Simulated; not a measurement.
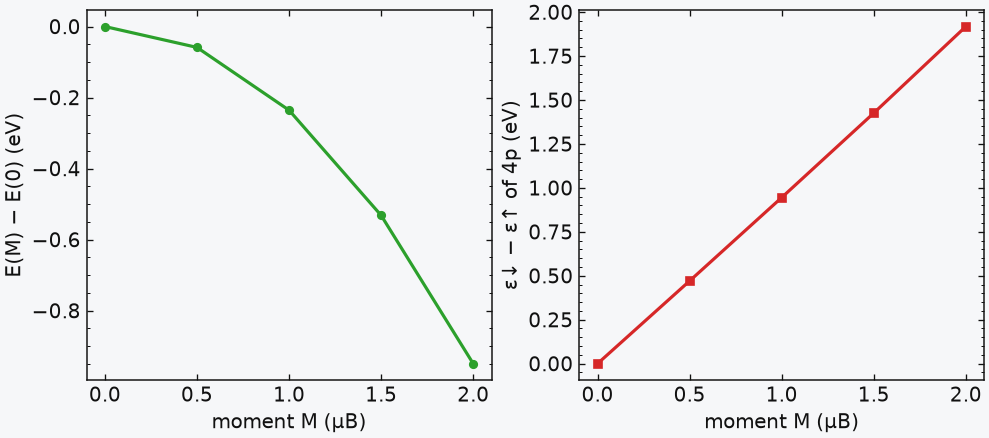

For As⁺ in [Ar] 3d10 4s2 4p2, the spin moment of the 4p shell is fixed at a series of values. Theory: scalar-relativistic Kohn-Sham, PBE, spin-polarised, spherical densities, point nucleus (computed with the in-house radial solver). The plot shows the energy and the exchange splitting.

What is the spin-polarisation energy, and which exchange integral follows?

Answer. The energy falls with the moment, to −0.949 eV at M = 2 μB, the largest moment run, in line with Hund's first rule (at fractional spins the functional's fractional-spin error adds to the fall). A fit E = −I M²/4 gives an exchange integral I of about 0.95 eV, and the exchange splitting grows nearly in proportion to M, to 1.92 eV (0.96 eV per μB).

Timing: 5 timed runs behind this needed 0.24 to 0.26 s of wall time each (median 0.26 s), on one thread (processor not recorded).
